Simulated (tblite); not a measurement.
**CH6NPSi2 (SMILES N#C[SiH2][SiH2]P) at GFN2-xTB**

Aim: the vertical ionisation energy of CH6NPSi2 at GFN2-xTB, from 2 runs. 

The results are computed with tblite 0.8.0.

29 further runs of the same task are left out: 29 set aside as unsound or not needed.

## 1. Starting point

CH6NPSi2 has 11 atoms, charge 0, and is taken as a singlet. As SMILES, `N#C[SiH2][SiH2]P`. The shape is that of a GFN2-xTB optimisation. This is one conformer, not always the lowest.

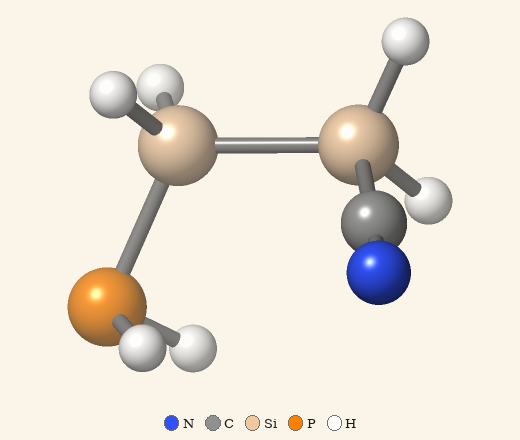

The structure, seen from a chosen angle (nitrogen blue, carbon grey, silicon light orange, phosphorus orange, hydrogen white).

## 2. Energy and forces at GFN2-xTB

File start.xyz:

```xyz
11

N      2.296240    -1.949310     0.817510
C      1.759450    -0.940740     0.907310
Si     0.809290     0.666260     0.999540
Si    -1.295630     0.281200     0.069490
P     -1.277480    -0.424780    -2.054820
H      0.841530     1.021690     2.420440
H      1.665240     1.604130     0.259870
H     -2.049170    -0.733490     0.816210
H     -2.089660     1.517390     0.073450
H     -0.266400     0.423420    -2.472310
H     -0.393400    -1.465790    -1.836700
```

File job.py:

```python
"""GFN2-xTB energy and gradient"""
import json
import numpy as np
from tblite.interface import Calculator
from tblite.interface import symbols_to_numbers

symbols = list(map(str, np.loadtxt("start.xyz", skiprows=2, usecols=0, dtype=str, ndmin=1)))
numbers = np.array(symbols_to_numbers(symbols))
positions = np.loadtxt("start.xyz", skiprows=2, usecols=(1, 2, 3), ndmin=2) / 0.529177210903

calc = Calculator("GFN2-xTB", numbers, positions, charge=0, uhf=0)
calc.set("verbosity", 0)
calc.set("accuracy", 0.1)
calc.add("spin-polarization", 1.0)
result = calc.singlepoint()

print(f"total energy: {result.get('energy') * 27.211386:.8f} eV")
eps = np.atleast_2d(result.get("orbital-energies")) * 27.211386
occ = np.atleast_2d(result.get("orbital-occupations"))
filled = occ.sum(axis=0) if eps.shape[0] == 1 else occ[0]
homo = np.nonzero(filled > 0.5)[0].max()
print("  MO   occupation   energy/eV")
for i in range(max(0, homo - 4), min(eps.shape[1], homo + 5)):
    print(f"{i + 1:4d} {filled[i]:10.4f} {eps[0, i]:12.4f}")
mu = result.get("dipole") * 2.541746
print(f"Dipole moment: {np.linalg.norm(mu):.4f} D, components " + " ".join(f"{c:.4f}" for c in mu))
q = result.get("charges")
g = result.get("gradient")
print("atom     charge      dE/dx        dE/dy        dE/dz   (Eh/bohr)")
for i, s in enumerate(symbols):
    print(f"{s:<2}{i + 1:<3} {q[i]:9.4f} {g[i, 0]:12.7f} {g[i, 1]:12.7f} {g[i, 2]:12.7f}")
print(f"gradient norm {np.linalg.norm(g):.6f} Eh/bohr")
out = {k: np.asarray(result.get(k)).tolist() for k in ("energy", "gradient", "charges", "dipole", "orbital-energies", "orbital-occupations")}
out.update(symbols=symbols, positions=(positions * 0.529177210903).tolist())
json.dump(out, open("results.json", "w"))
```

Run with:

```bash
$ python job.py
```

Log:

```text
total energy: -381.73952492 eV
  MO   occupation   energy/eV
  10     1.0000     -12.2748
  11     1.0000     -12.1211
  12     1.0000     -11.4334
  13     1.0000     -11.1122
  14     1.0000     -10.4804
  15     0.0000      -7.0315
  16     0.0000      -6.9694
  17     0.0000      -6.4771
  18     0.0000      -6.1486
Dipole moment: 3.7707 D, components -1.2778 3.3355 1.2082
atom     charge      dE/dx        dE/dy        dE/dz   (Eh/bohr)
N 1     -0.2047   -0.0002160   -0.0000266   -0.0000222
C 2     -0.0057    0.0002122    0.0000367    0.0001170
Si3      0.3914   -0.0000785    0.0000028    0.0001169
Si4      0.3959   -0.0002337   -0.0000544   -0.0003260
P 5     -0.2822    0.0002256    0.0001778    0.0002546
H 6     -0.0799    0.0000495    0.0000608   -0.0001503
H 7     -0.0775    0.0000281    0.0000214   -0.0000857
H 8     -0.0866    0.0000818   -0.0000646   -0.0000186
H 9     -0.0982    0.0000435   -0.0000968    0.0001307
H 10     0.0202    0.0000116    0.0000238    0.0000376
H 11     0.0273   -0.0001239   -0.0000808   -0.0000541
gradient norm 0.000737 Eh/bohr
```

It took 0.43 s on 1 thread of Intel Xeon at 2.50GHz (Skylake/Cascade Lake), shared host.

## 3. The doublet cation, same level

File molecule.xyz:

```xyz
11

N      2.296240    -1.949310     0.817510
C      1.759450    -0.940740     0.907310
Si     0.809290     0.666260     0.999540
Si    -1.295630     0.281200     0.069490
P     -1.277480    -0.424780    -2.054820
H      0.841530     1.021690     2.420440
H      1.665240     1.604130     0.259870
H     -2.049170    -0.733490     0.816210
H     -2.089660     1.517390     0.073450
H     -0.266400     0.423420    -2.472310
H     -0.393400    -1.465790    -1.836700
```

File job.py:

```python
# GFN2-xTB energy and gradient with ASE
import json
import numpy as np
from ase.io import read
from tblite.ase import TBLite
from ase.units import Hartree
from ase.units import Debye

atoms = read("molecule.xyz")
start = atoms.get_positions()

atoms.calc = TBLite(
    method="GFN2-xTB",
    charge=1,
    multiplicity=2,
    accuracy=0.1,
    spin_polarization=1.0,
    verbosity=0,
)
print(f"Potential energy: {atoms.get_potential_energy() / Hartree:.6f} Eh")
print(f"Dipole: {np.linalg.norm(atoms.get_dipole_moment()) / Debye:.4f} D")
for a, q in zip(atoms, atoms.get_charges()):
    print(f"{a.symbol}{a.index + 1} {q:+.4f}")
print("Forces (eV/angstrom):")
for a, F in zip(atoms, atoms.get_forces()):
    print(f"{a.symbol:<2} {F[0]:11.6f} {F[1]:11.6f} {F[2]:11.6f}")
json.dump(dict(energy=atoms.get_potential_energy(), forces=atoms.get_forces().tolist(), dipole=atoms.get_dipole_moment().tolist(), charges=atoms.get_charges().tolist(),
               symbols=atoms.get_chemical_symbols(), start=start.tolist(), final=atoms.positions.tolist()), open("results.json", "w"))
```

Run with:

```bash
$ python job.py
```

Log:

```text
Potential energy: -13.555133 Eh
Dipole: 4.1290 D
N1 -0.0879
C2 -0.0019
Si3 +0.4698
Si4 +0.4451
P5 +0.0907
H6 +0.0043
H7 -0.0120
H8 -0.0221
H9 -0.0315
H10 +0.0712
H11 +0.0743
Forces (eV/angstrom):
N    -0.102503    0.428190    0.079155
C    -0.105024   -0.696933   -0.257262
Si    1.469465    0.421409    0.559202
Si   -1.456840   -0.013681    0.151811
P     0.450722    0.033803    0.118020
H    -0.328522   -0.010227   -0.003627
H    -0.225378    0.021112   -0.179213
H     0.097007    0.027549    0.077830
H     0.143531    0.019965    0.097507
H     0.034879    0.123008   -0.410758
H     0.022663   -0.354196   -0.232663
```

Run time: 1.4 s. Hardware: 1 thread of Intel Xeon at 2.50GHz (Skylake/Cascade Lake), shared host.

## 4. What came out

Level: GFN2-xTB.

| quantity | value |
| --- | --- |
| singlet CH6NPSi2: total energy | -14.02867 Eh |
| singlet CH6NPSi2: dipole moment | 3.77 D |
| singlet CH6NPSi2: HOMO energy | -10.48 eV |
| singlet CH6NPSi2: LUMO energy | -7.03 eV |
| singlet CH6NPSi2: HOMO–LUMO gap | 3.45 eV |
| singlet CH6NPSi2: largest force on an atom | 0.021 eV/Å |
| doublet cation: total energy | -13.55513 Eh |
| doublet cation: largest force on an atom | 1.628 eV/Å |
| vertical ionisation energy (to the doublet cation) | 12.886 eV |

What this shows: The vertical ionisation energy comes to 12.89 eV (1243 kJ/mol). No empirical shift is applied, and without it xTB methods put this difference several eV too high.
